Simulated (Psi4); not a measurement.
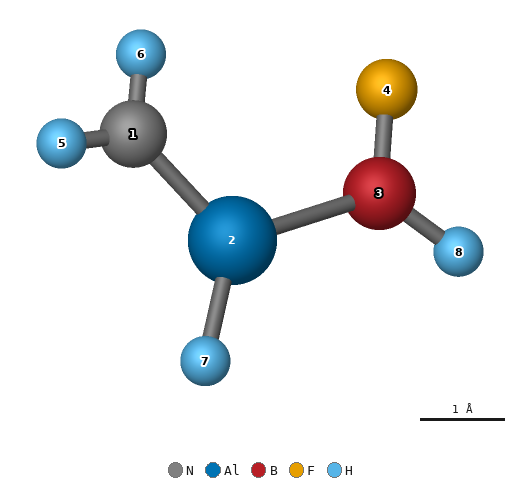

**Figure 1.** The structure as given in the input (ball-and-stick view, seen at a tilt; atoms are numbered from 1 in the order of the input). Sticks mark near contacts.

**Run report: AlBNH₄F, single-point calculation**

System: AlBNH₄F, SMILES [NH2][AlH][BH]F.
Method: r2SCAN/def2-SVP, RKS (Psi4 1.11).

The geometry comes from this level: PBE0-D4/def2-TZVP.

The input (job.py)
```python
import psi4

psi4.set_memory('1600 MB')
psi4.set_num_threads(1)
psi4.set_output_file('psi4.out', False)

m = psi4.geometry("""
N     -1.034900     1.238000     0.178100
Al     0.358400     0.247200     0.637000
B      0.824000    -1.438600    -0.645900
F      0.022100    -1.693000    -1.675500
H     -1.365500     2.050100     0.674400
H     -1.614500     1.063500    -0.627700
H      1.149400     0.679500     1.946200
H      1.753200    -2.203800    -0.542400
symmetry c1
""")

psi4.set_options({
    'basis': 'def2-SVP',
    'reference': 'rks',
    'puream': True,
    'scf_type': 'pk',
    'dft_radial_points': 250,
    'dft_spherical_points': 1202,
})

energy_value, wavefunction = psi4.energy('r2scan', return_wfn=True)
print(f'total energy {energy_value:.8f} hartree = {energy_value * 27.211386:.5f} eV')
for k, v in sorted(psi4.core.scalar_variables().items()):
    print(f'{k:45s} {v:18.10f}')
```

Run as:
```bash
python job.py
```

Output
```
Psi4 1.11 release

   => Loading Basis Set <=

    Name: DEF2-SVP
    Role: ORBITAL
    Keyword: BASIS

         ---------------------------------------------------------
                                   SCF
                              RKS Reference
                        1 Threads,   1525 MiB Core
         ---------------------------------------------------------

  ==> Geometry <==

    Molecular point group: c1
    Full point group: C1

    Geometry (in Angstrom), charge = 0, multiplicity = 1:

       Center              X                  Y                   Z               Mass
    ------------   -----------------  -----------------  -----------------  -----------------
         N           -1.096106440297     1.536504719254     0.415354571517    14.003074004430
         AL           0.297193559703     0.545704719254     0.874254571517    26.981538530000
         B            0.762793559703    -1.140095280746    -0.408645428483    11.009305360000
         F           -0.039106440297    -1.394495280746    -1.438245428483    18.998403162730
         H           -1.426706440297     2.348604719254     0.911654571517     1.007825032230
         H           -1.675706440297     1.362004719254    -0.390445428483     1.007825032230
         H            1.088193559703     0.978004719254     2.183454571517     1.007825032230
         H            1.691993559703    -1.905295280746    -0.305145428483     1.007825032230

  Running in c1 symmetry.

  Rotational constants: A =      0.38285  B =      0.10214  C =      0.08064 [cm^-1]
  Rotational constants: A =  11477.65025  B =   3061.93197  C =   2417.48285 [MHz]
  Nuclear repulsion =  128.701780416363988

  Charge       = 0
  Multiplicity = 1
  Electrons    = 38
  Nalpha       = 19
  Nbeta        = 19

  ==> Algorithm <==

  SCF Algorithm Type is PK.
  DIIS enabled.
  MOM disabled.
  Fractional occupation disabled.
  Guess Type is SAD.
  Energy threshold   = 1.00e-06
  Density threshold  = 1.00e-06
  Integral threshold = 1.00e-12

  ==> Primary Basis <==

  Basis Set: DEF2-SVP
    Blend: DEF2-SVP
    Number of shells: 38
    Number of basis functions: 80
    Number of Cartesian functions: 84
    Spherical Harmonics?: true
    Max angular momentum: 2

  ==> DFT Potential <==

   => LibXC <=

    Version 7.1.2

   => Composite Functional: R2SCAN <=

    r2SCAN Meta-GGA XC Functional  (0.1021/acs.jpclett.0c02405)

    Deriv               =              1
    GGA                 =           TRUE
    Meta                =           TRUE

    Exchange Hybrid     =          FALSE
    MP2 Hybrid          =          FALSE

   => Exchange Functionals <=

    1.0000   XC_MGGA_X_R2SCAN

   => Correlation Functionals <=

    1.0000   XC_MGGA_C_R2SCAN

   => LibXC Density Thresholds  <==

    XC_MGGA_C_R2SCAN:  1.00E-15
    XC_MGGA_X_R2SCAN:  1.00E-11

   => Molecular Quadrature <=

    Radial Scheme          =       TREUTLER
    Pruning Scheme         =           NONE
    Nuclear Scheme         =       TREUTLER

    Blocking Scheme        =         OCTREE
    BS radius alpha        =              1
    Pruning alpha          =              1
    Radial Points          =            250
    Spherical Points       =           1202
    Total Points           =        2272607
    Total Blocks           =          14607
    Max Points             =            256
    Max Functions          =             78
    Weights Tolerance      =       1.00E-15

  ==> Integral Setup <==

  Using in-core PK algorithm.
   Calculation information:
      Number of atoms:                   8
      Number of AO shells:              38
      Number of primitives:             74
      Number of atomic orbitals:        84
      Number of basis functions:        80

      Integral cutoff                 1.00e-12
      Number of threads:                 1

  Performing in-core PK
  Using 10500840 doubles for integral storage.
  We computed 238041 shell quartets total.
  Whereas there are 274911 unique shell quartets.

  ==> DiskJK: Disk-Based J/K Matrices <==

    J tasked:                  Yes
    K tasked:                   No
    wK tasked:                  No
    Memory [MiB]:              312
    Schwarz Cutoff:          1E-12

  Cached 8.3% of DFT collocation blocks in 0.776 [GiB].

  Minimum eigenvalue in the overlap matrix is 1.1308586231E-02.
  Reciprocal condition number of the overlap matrix is 2.3854224568E-03.
    Using symmetric orthogonalization.

  ==> Pre-Iterations <==

  SCF Guess: Superposition of Atomic Densities via on-the-fly atomic UHF (no occupation information).

   -------------------------
    Irrep   Nso     Nmo
   -------------------------
     A         80      80
   -------------------------
    Total      80      80
   -------------------------

  ==> Iterations <==

                        Total Energy        Delta E     RMS |[F,P]|

   @RKS iter SAD:  -423.23510238347444   -4.23235e+02   0.00000e+00
   @RKS iter   1:  -423.64661549911631   -4.11513e-01   1.08282e-02 ADIIS/DIIS
   @RKS iter   2:  -422.20528382545211    1.44133e+00   1.91414e-02 ADIIS/DIIS
   @RKS iter   3:  -423.93485817126214   -1.72957e+00   3.23047e-03 ADIIS/DIIS
   @RKS iter   4:  -423.98736792285501   -5.25098e-02   8.95101e-04 ADIIS/DIIS
   @RKS iter   5:  -423.99004049884132   -2.67258e-03   2.93573e-04 ADIIS/DIIS
   @RKS iter   6:  -423.99031096862251   -2.70470e-04   1.57623e-04 ADIIS/DIIS
   @RKS iter   7:  -423.99036751964746   -5.65510e-05   2.94213e-05 DIIS
   @RKS iter   8:  -423.99037102114556   -3.50150e-06   3.08353e-06 DIIS
   @RKS iter   9:  -423.99037106532609   -4.41805e-08   7.64385e-07 DIIS
  Energy and wave function converged.

  ==> Post-Iterations <==

   Electrons on quadrature grid:
      Ntotal   =   38.0000000078 ; deviation = 7.812e-09

    Orbital Energies [Eh]
    ---------------------

    Doubly Occupied:

       1A    -55.722874     2A    -24.503617     3A    -14.147909
       4A     -6.687246     5A     -4.042110     6A     -2.587214
       7A     -2.579701     8A     -2.578559     9A     -1.151292
      10A     -0.781866    11A     -0.509444    12A     -0.445368
      13A     -0.426661    14A     -0.416583    15A     -0.405302
      16A     -0.365452    17A     -0.293842    18A     -0.235569
      19A     -0.223256

    Virtual:

      20A     -0.094252    21A      0.012997    22A      0.021578
      23A      0.046492    24A      0.093960    25A      0.127632
      26A      0.139355    27A      0.143942    28A      0.185462
      29A      0.218550    30A      0.296708    31A      0.326246
      32A      0.347998    33A      0.378849    34A      0.391958
      35A      0.418537    36A      0.441199    37A      0.480772
      38A      0.491051    39A      0.530223    40A      0.601136
      41A      0.617438    42A      0.668598    43A      0.709629
      44A      0.751903    45A      0.800973    46A      0.820920
      47A      0.915853    48A      0.939543    49A      0.976760
      50A      1.033641    51A      1.121205    52A      1.142275
      53A      1.285916    54A      1.294944    55A      1.321151
      56A      1.359729    57A      1.381078    58A      1.563140
      59A      1.590467    60A      1.622573    61A      1.651677
      62A      1.653660    63A      1.794599    64A      1.830288
      65A      1.924712    66A      1.981363    67A      2.103772
      68A      2.204687    69A      2.245027    70A      2.506423
      71A      2.542206    72A      2.612891    73A      2.823709
      74A      3.064950    75A      3.093836    76A      3.165375
      77A      3.312876    78A      3.383887    79A      3.421793
      80A      3.796491

    Final Occupation by Irrep:
              A
    DOCC [    19 ]
    NA   [    19 ]
    NB   [    19 ]

  @RKS Final Energy:  -423.99037106532609

   => Energetics <=

    Nuclear Repulsion Energy =            128.7017804163639880
    One-Electron Energy =                -842.4527100670610480
    Two-Electron Energy =                 331.2472216543498007
    DFT Exchange-Correlation Energy =     -41.4866630689787712
    Empirical Dispersion Energy =           0.0000000000000000
    VV10 Nonlocal Energy =                  0.0000000000000000
    Total Energy =                       -423.9903710653260873

Computation Completed

Properties will be evaluated at   0.000000,   0.000000,   0.000000 [a0]

Properties computed using the SCF density matrix

 Multipole Moments:

 ------------------------------------------------------------------------------------
     Multipole            Electronic (a.u.)      Nuclear  (a.u.)        Total (a.u.)
 ------------------------------------------------------------------------------------

 L = 1.  Multiply by 2.5417464519 to convert [e a0] to [Debye]
 Dipole X            :          0.8525199           -1.2650672           -0.4125473
 Dipole Y            :         -4.1508866            4.5014775            0.3505909
 Dipole Z            :         -3.2700970            3.1839499           -0.0861471
 Magnitude           :                                                    0.5482067

 ------------------------------------------------------------------------------------

	total time  =         72 seconds =       1.20 minutes
```

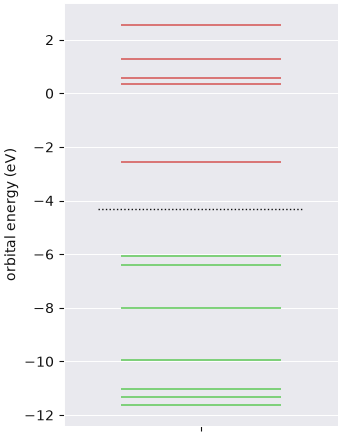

**Figure 2.** Orbital energies near the frontier; the dotted line parts filled from empty levels, and levels within 0.02 eV of each other stand side by side. Highest filled −6.08 eV, lowest empty −2.56 eV, 3.52 eV apart.

Summary

| quantity | value |
| --- | --- |
| outcome | converged |
| total energy | −423.990371 hartree |
| basis functions | 80 |
| HOMO | −6.08 eV |
| LUMO | −2.56 eV |
| dipole moment | 1.39 D |
| hardware | 1 thread of Intel Xeon (Granite Rapids), 12 GiB of memory available, shared host |
| wall time | 73 s |
| peak memory | 1.3 GiB |
